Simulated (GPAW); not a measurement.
# Where the electrons go in SiO₂

SiO₂, trigonal, space group P3₁21 (No. 152), with a = 5.026 Å and c = 5.526 Å. The map shows the electron density less that of free, spherical, neutral atoms set at the same places, in a plane through a Si atom and its nearest O neighbour. It comes from a density by PBE in GPAW (a 550 eV cutoff and 4 × 4 × 4 k-points). The cell and the atoms were relaxed with PBE first. Red marks more electrons than in the free atoms, blue fewer; grey discs hide the 0.62 Å about each nucleus in or near the plane.

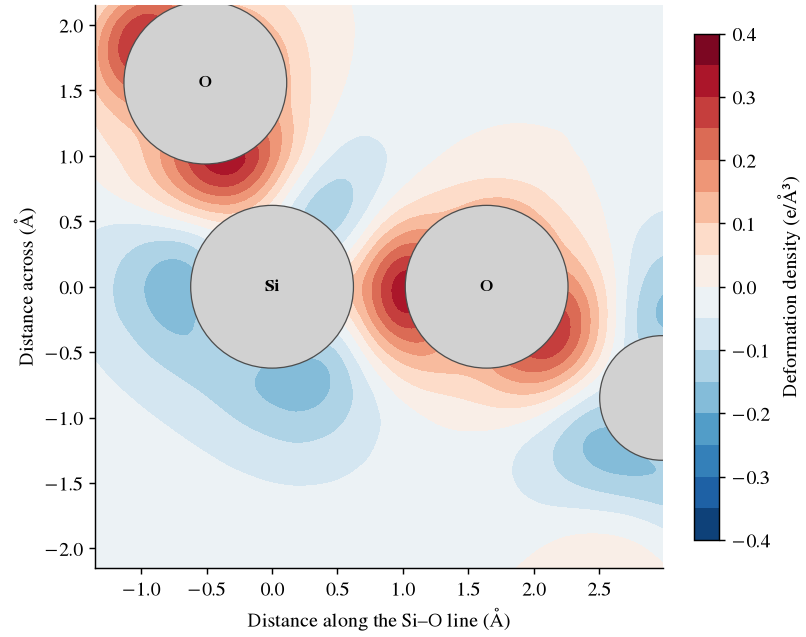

**Does electron density gather or thin out halfway between Si and O?** It gathers: the map stands at 0.256 e/Å³ there.

**What would the map show for atoms that didn't interact?** Zero everywhere, since the free atoms' density is taken off.

**By how much does the density change from one colour step to the next?** By 0.05 e/Å³.

This pile-up between the nuclei is the sign of a covalent bond. Summed over the region nearest to each atom, the charges are O −0.25 e and Si +0.49 e (positive: electrons lost).

Values given without a source come from calculations.

The run (GPAW, SCF and density, PBE, SiO2, 9 atoms, k-mesh 4×4×4, cutoff 550 eV) took 18 s on 4 MPI ranks of Arm Neoverse V1, shared host.
